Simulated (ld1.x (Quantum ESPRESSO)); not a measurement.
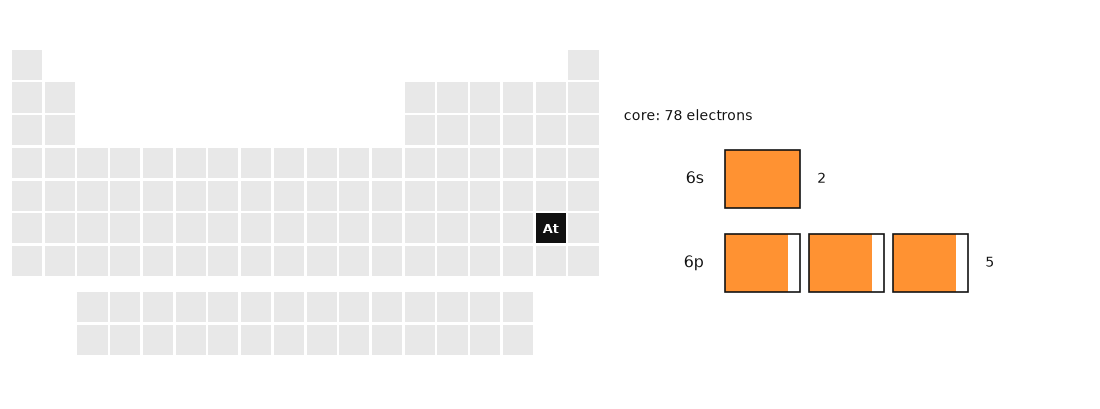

Left, the place of astatine in the periodic table; right, the valence shells of the reference configuration: a box for each of the 2l + 1 orbitals, shaded by the share of the shell that is filled, with the electron count at the right.

At: pseudopotential generation (part 1 of 2)

System: astatine (At, Z = 85), core [Xe] 4f14 5d10, reference valence 6s2 6p5, valence charge 7.
Method: ultrasoft potential, PBE, scalar-relativistic, made with ld1.x (Quantum ESPRESSO) 7.5.

### Input file
```
 &input
   title='At', zed=85., rel=1, dft='PBE', iswitch=3,
   config='[Xe] 4f14 5d10 6s2 6p5',
   nld=2, rlderiv=2.45, eminld=-3.0, emaxld=5.0, deld=0.02
 /
 &inputp
   pseudotype=3, tm=.true., lloc=-1, rcloc=1.85,
   nlcc=.true., new_core_ps=.true., rcore=1.20,
   file_pseudopw='At.UPF', file_wfcaegen='ae.wfc', file_wfcncgen='nc.wfc', file_beta='beta', file_chi='chi', file_wfcusgen='us.wfc'
 /
4
6S  1  0   2.00   0.00  1.45  1.95  0.0
6S  1  0   0.00  -0.65  1.45  1.95  0.0
6P  2  1   5.00   0.00  1.75  2.25  0.0
6P  2  1   0.00   4.85  1.75  2.25  0.0
 &test
   configts(1)='6s2 6p5'
 /
```

### Input of the test run
```
 &input
   title='At', zed=85., rel=1, dft='PBE', iswitch=2,
   config='[Xe] 4f14 5d10 6s2 6p5'
 /
 &test
   file_pseudo='At.UPF', nconf=8,
   configts(1)='6s2 6p5',
   configts(2)='6s2 6p4',
   configts(3)='6s2 6p3',
   configts(4)='6s2 6p2',
   configts(5)='6s2 6p4.5',
   configts(6)='6s1 6p6',
   configts(7)='6s1 6p5',
   configts(8)='6s2 6p5.3'
 /
```

Hardware: 1 CPU thread, shared host.

Command:
```bash
ld1.x < At.in > At.out
```

### Log
```
     Program LD1 v.7.5
     --------------------------- All-electron run ----------------------------

     At
     scalar relativistic calculation

     atomic number is 85.00
     dft =PBE   lsd =0 sic =0 latt =0  beta=0.20 tr2=1.0E-14
     Exchange-correlation= PBE
                           (   1   4   3   4   0   0   0)
     mesh =1285 r(mesh) = 100.21809 a.u. xmin = -7.00 dx = 0.01250
     1 Ry =  13.60569312 eV, c = 137.03599908

     n l     nl                  e(Ry)          e(Ha)          e(eV)
     1 0     1S 1( 2.00)     -7051.8143     -3525.9072    -95944.8215
     2 0     2S 1( 2.00)     -1278.3993      -639.1996    -17393.5081
     2 1     2P 1( 6.00)     -1086.8586      -543.4293    -14787.4641
     3 0     3S 1( 2.00)      -311.9139      -155.9569     -4243.8047
     3 1     3P 1( 6.00)      -257.5942      -128.7971     -3504.7476
     4 0     4S 1( 2.00)       -73.4660       -36.7330      -999.5559
     4 1     4P 1( 6.00)       -55.6838       -27.8419      -757.6169
     3 2     3D 1(10.00)      -204.8386      -102.4193     -2786.9709
     5 0     5S 1( 2.00)       -13.7093        -6.8546      -186.5245
     5 1     5P 1( 6.00)        -8.5867        -4.2934      -116.8281
     4 2     4D 1(10.00)       -35.9179       -17.9590      -488.6882
     4 3     4F 1(14.00)       -14.2949        -7.1475      -194.4923
     5 2     5D 1(10.00)        -2.9123        -1.4561       -39.6237
     6 0     6S 1( 2.00)        -1.4240        -0.7120       -19.3740
     6 1     6P 1( 5.00)        -0.4900        -0.2450        -6.6669

     final scf error:  7.9E-16 reached in  26 iterations

     Etot =  -45735.860677 Ry,  -22867.930338 Ha, -622268.085087 eV

     Ekin =   52288.473810 Ry,   26144.236905 Ha,  711420.928535 eV
     Encl = -114639.010834 Ry,  -57319.505417 Ha,-1559743.201325 eV
     Eh   =   17436.947746 Ry,    8718.473873 Ha,  237241.760040 eV
     Exc  =    -822.271400 Ry,    -411.135700 Ha,  -11187.572337 eV

     normalization and overlap integrals

     s(1S/1S) =  1.000000  <r> =   0.0153  <r2> =    0.0003  r(max) =   0.0093
     s(2S/2S) =  1.000000  <r> =   0.0643  <r2> =    0.0049  r(max) =   0.0541
     s(2P/2P) =  1.000000  <r> =   0.0588  <r2> =    0.0042  r(max) =   0.0454
     s(3S/3S) =  1.000000  <r> =   0.1659  <r2> =    0.0315  r(max) =   0.1526
     s(3P/3P) =  1.000000  <r> =   0.1685  <r2> =    0.0329  r(max) =   0.1545
     s(4S/4S) =  1.000000  <r> =   0.3632  <r2> =    0.1488  r(max) =   0.3438
     s(4P/4P) =  1.000000  <r> =   0.3884  <r2> =    0.1713  r(max) =   0.3614
     s(3D/3D) =  1.000000  <r> =   0.1528  <r2> =    0.0273  r(max) =   0.1265
     s(5S/5S) =  1.000000  <r> =   0.7885  <r2> =    0.6956  r(max) =   0.7370
     s(5P/5P) =  1.000000  <r> =   0.8950  <r2> =    0.9011  r(max) =   0.8248
     s(4D/4D) =  1.000000  <r> =   0.4064  <r2> =    0.1903  r(max) =   0.3706
     s(4F/4F) =  1.000000  <r> =   0.4177  <r2> =    0.2071  r(max) =   0.3270
     s(5D/5D) =  1.000000  <r> =   1.1226  <r2> =    1.4476  r(max) =   0.9703
     s(6S/6S) =  1.000000  <r> =   1.9533  <r2> =    4.3023  r(max) =   1.7029
     s(6P/6P) =  1.000000  <r> =   2.6349  <r2> =    7.9908  r(max) =   2.1866

     ------------------------ End of All-electron run ------------------------

     --------------------- Generating US pseudopotential ---------------------

      Generating local potential from pseudized AE potential:
      Matching radius rcloc =   1.8500

      Local pseudo, rcloc= 1.836 Estimated cut-off energy=     7.47 Ry

      Computing core charge for nlcc:

       r > 1.20 : true rho core
      Core charge pseudized with two Bessel functions
      Integrated core pseudo-charge :  27.94

      Wfc   6S  rcut= 1.466  Using Troullier-Martins method
      Wfc-us  6S rcutus= 1.930  Estimated cut-off energy=    12.61 Ry

      Wfc   6S  rcut= 1.466  Using Troullier-Martins method
      Wfc-us  6S rcutus= 1.930  Estimated cut-off energy=    13.97 Ry

      Wfc   6P  rcut= 1.746  Using Troullier-Martins method
      Wfc-us  6P rcutus= 2.242  Estimated cut-off energy=    15.00 Ry

      Wfc   6P  rcut= 1.746  Using Troullier-Martins method
      Wfc-us  6P rcutus= 2.242  Estimated cut-off energy=    28.98 Ry

     ------------------- End of pseudopotential generation -------------------

     --------------------------- All-electron run ----------------------------

     At
     scalar relativistic calculation

     atomic number is 85.00
     dft =PBE   lsd =0 sic =0 latt =0  beta=0.20 tr2=1.0E-14
     Exchange-correlation= PBE
                           (   1   4   3   4   0   0   0)
     mesh =1285 r(mesh) = 100.21809 a.u. xmin = -7.00 dx = 0.01250
     1 Ry =  13.60569312 eV, c = 137.03599908

     n l     nl                  e(Ry)          e(Ha)          e(eV)
     1 0     1S 1( 2.00)     -7051.8143     -3525.9072    -95944.8215
     2 0     2S 1( 2.00)     -1278.3993      -639.1996    -17393.5081
     2 1     2P 1( 6.00)     -1086.8586      -543.4293    -14787.4641
     3 0     3S 1( 2.00)      -311.9139      -155.9569     -4243.8047
     3 1     3P 1( 6.00)      -257.5942      -128.7971     -3504.7476
     4 0     4S 1( 2.00)       -73.4660       -36.7330      -999.5559
     4 1     4P 1( 6.00)       -55.6838       -27.8419      -757.6169
     3 2     3D 1(10.00)      -204.8386      -102.4193     -2786.9709
     5 0     5S 1( 2.00)       -13.7093        -6.8546      -186.5245
     5 1     5P 1( 6.00)        -8.5867        -4.2934      -116.8281
     4 2     4D 1(10.00)       -35.9179       -17.9590      -488.6882
     4 3     4F 1(14.00)       -14.2949        -7.1475      -194.4923
     5 2     5D 1(10.00)        -2.9123        -1.4561       -39.6237
     6 0     6S 1( 2.00)        -1.4240        -0.7120       -19.3740
     6 1     6P 1( 5.00)        -0.4900        -0.2450        -6.6669

     final scf error:  7.9E-16 reached in  26 iterations

     Etot =  -45735.860677 Ry,  -22867.930338 Ha, -622268.085087 eV

     Ekin =   52288.473810 Ry,   26144.236905 Ha,  711420.928535 eV
     Encl = -114639.010834 Ry,  -57319.505417 Ha,-1559743.201325 eV
     Eh   =   17436.947746 Ry,    8718.473873 Ha,  237241.760040 eV
     Exc  =    -822.271400 Ry,    -411.135700 Ha,  -11187.572337 eV

     normalization and overlap integrals

     s(1S/1S) =  1.000000  <r> =   0.0153  <r2> =    0.0003  r(max) =   0.0093
     s(2S/2S) =  1.000000  <r> =   0.0643  <r2> =    0.0049  r(max) =   0.0541
     s(2P/2P) =  1.000000  <r> =   0.0588  <r2> =    0.0042  r(max) =   0.0454
     s(3S/3S) =  1.000000  <r> =   0.1659  <r2> =    0.0315  r(max) =   0.1526
     s(3P/3P) =  1.000000  <r> =   0.1685  <r2> =    0.0329  r(max) =   0.1545
     s(4S/4S) =  1.000000  <r> =   0.3632  <r2> =    0.1488  r(max) =   0.3438
     s(4P/4P) =  1.000000  <r> =   0.3884  <r2> =    0.1713  r(max) =   0.3614
     s(3D/3D) =  1.000000  <r> =   0.1528  <r2> =    0.0273  r(max) =   0.1265
     s(5S/5S) =  1.000000  <r> =   0.7885  <r2> =    0.6956  r(max) =   0.7370
     s(5P/5P) =  1.000000  <r> =   0.8950  <r2> =    0.9011  r(max) =   0.8248
     s(4D/4D) =  1.000000  <r> =   0.4064  <r2> =    0.1903  r(max) =   0.3706
     s(4F/4F) =  1.000000  <r> =   0.4177  <r2> =    0.2071  r(max) =   0.3270
     s(5D/5D) =  1.000000  <r> =   1.1226  <r2> =    1.4476  r(max) =   0.9703
     s(6S/6S) =  1.000000  <r> =   1.9533  <r2> =    4.3023  r(max) =   1.7029
     s(6P/6P) =  1.000000  <r> =   2.6349  <r2> =    7.9908  r(max) =   2.1866

     ------------------------ End of All-electron run ------------------------

     Computing logarithmic derivative in   2.46236
     Computing logarithmic derivative in   2.46236
     Computing the partial wave expansion
     R is outside the sphere for l=    0 j= 0.00
     R is outside the sphere for l=    0 j= 0.00
     R is outside the sphere for l=    1 j= 0.00
     R is outside the sphere for l=    1 j= 0.00

     ---------------------- Testing the pseudopotential ----------------------

     At
     scalar relativistic calculation

     atomic number is 85.00   valence charge is  7.00
     dft =PBE   lsd =0 sic =0 latt =0  beta=0.20 tr2=1.0E-14
     mesh =1285 r(mesh) = 100.21809 xmin = -7.00 dx = 0.01250

     n l     nl             e AE (Ry)        e PS (Ry)    De AE-PS (Ry)
     1 0     6S   1( 2.00)       -1.42396       -1.42397        0.00000
     2 1     6P   1( 5.00)       -0.49001       -0.49001        0.00000

     eps = 3.2E-15  iter =  3

     Etot =  -45735.860677 Ry,  -22867.930338 Ha, -622268.085087 eV
     Etotps =   -89.556734 Ry,     -44.778367 Ha,   -1218.481445 eV

     Ekin =       6.443520 Ry,       3.221760 Ha,      87.668556 eV
     Encl =     -46.477011 Ry,     -23.238505 Ha,    -632.351944 eV
     Ehrt =      18.125293 Ry,       9.062647 Ha,     246.607174 eV
     Ecxc =     -72.836297 Ry,     -36.418148 Ha,    -990.988299 eV
     (Ecc =     -66.999885 Ry,     -33.499942 Ha,    -911.579870 eV)
     Epseu=       5.187760 Ry,       2.593880 Ha,      70.583068 eV

     ---------------------- End of pseudopotential test ----------------------
```

### Output of the test run (extracts)
```
     ---------------------- Testing the pseudopotential ----------------------

     At
     scalar relativistic calculation

     atomic number is 85.00   valence charge is  7.00
     dft =PBE   lsd =0 sic =0 latt =0  beta=0.20 tr2=1.0E-14
     mesh =1285 r(mesh) = 100.21809 xmin = -7.00 dx = 0.01250

     n l     nl             e AE (Ry)        e PS (Ry)    De AE-PS (Ry)
     1 0     6S   1( 2.00)       -1.42396       -1.42397        0.00000
     2 1     6P   1( 5.00)       -0.49001       -0.49001        0.00000

     eps = 3.2E-15  iter =  3

     Etot =  -45735.860677 Ry,  -22867.930339 Ha, -622268.085088 eV
     Etotps =   -89.556734 Ry,     -44.778367 Ha,   -1218.481445 eV

     Ekin =       6.443520 Ry,       3.221760 Ha,      87.668556 eV
     Encl =     -46.477011 Ry,     -23.238505 Ha,    -632.351944 eV
     Ehrt =      18.125293 Ry,       9.062647 Ha,     246.607174 eV
     Ecxc =     -72.836297 Ry,     -36.418148 Ha,    -990.988299 eV
     (Ecc =     -66.999885 Ry,     -33.499942 Ha,    -911.579870 eV)
     Epseu=       5.187760 Ry,       2.593880 Ha,      70.583068 eV

     ---------------------- End of pseudopotential test ----------------------

     ---------------------- Testing the pseudopotential ----------------------

     At
     scalar relativistic calculation

     atomic number is 85.00   valence charge is  7.00
     dft =PBE   lsd =0 sic =0 latt =0  beta=0.20 tr2=1.0E-14
     mesh =1285 r(mesh) = 100.21809 xmin = -7.00 dx = 0.01250

     n l     nl             e AE (Ry)        e PS (Ry)    De AE-PS (Ry)
     1 0     6S   1( 2.00)       -2.04817       -2.05003        0.00185
     2 1     6P   1( 4.00)       -1.06332       -1.06418        0.00086

     eps = 7.5E-15  iter = 13

     Etot =  -45735.090097 Ry,  -22867.545049 Ha, -622257.600817 eV
     Etotps =   -88.785451 Ry,     -44.392725 Ha,   -1207.987594 eV
     dEtot_ae =       0.770580 Ry
     dEtot_ps =       0.771284 Ry,   Delta E=      -0.000704 Ry

     Ekin =       6.066557 Ry,       3.033279 Ha,      82.539716 eV
     Encl =     -41.791852 Ry,     -20.895926 Ha,    -568.607119 eV
     Ehrt =      14.136598 Ry,       7.068299 Ha,     192.338215 eV
     Ecxc =     -72.274861 Ry,     -36.137430 Ha,    -983.349573 eV
     (Ecc =     -66.999885 Ry,     -33.499942 Ha,    -911.579870 eV)
     Epseu=       5.078107 Ry,       2.539054 Ha,      69.091167 eV

     ---------------------- End of pseudopotential test ----------------------

     ---------------------- Testing the pseudopotential ----------------------

     At
     scalar relativistic calculation

     atomic number is 85.00   valence charge is  7.00
     dft =PBE   lsd =0 sic =0 latt =0  beta=0.20 tr2=1.0E-14
     mesh =1285 r(mesh) = 100.21809 xmin = -7.00 dx = 0.01250

     n l     nl             e AE (Ry)        e PS (Ry)    De AE-PS (Ry)
     1 0     6S   1( 2.00)       -2.73701       -2.74333        0.00631  !
     2 1     6P   1( 3.00)       -1.69580       -1.69936        0.00356

     eps = 3.2E-16  iter = 12

     Etot =  -45733.715500 Ry,  -22866.857750 Ha, -622238.898465 eV
     Etotps =   -87.408149 Ry,     -43.704074 Ha,   -1189.248450 eV
     dEtot_ae =       2.145177 Ry
     dEtot_ps =       2.148586 Ry,   Delta E=      -0.003408 Ry

     Ekin =       5.455831 Ry,       2.727915 Ha,      74.230361 eV
     Encl =     -36.458036 Ry,     -18.229018 Ha,    -496.036853 eV
     Ehrt =      10.363314 Ry,       5.181657 Ha,     141.000066 eV
     Ecxc =     -71.625413 Ry,     -35.812707 Ha,    -974.513389 eV
     (Ecc =     -66.999885 Ry,     -33.499942 Ha,    -911.579870 eV)
     Epseu=       4.856156 Ry,       2.428078 Ha,      66.071364 eV

     ---------------------- End of pseudopotential test ----------------------
```

(Continued in part 2.) Outcome of the run: generated, with a ghost state.

Time and hardware: the calculation behind this took 1.8 s on one thread (processor not recorded).
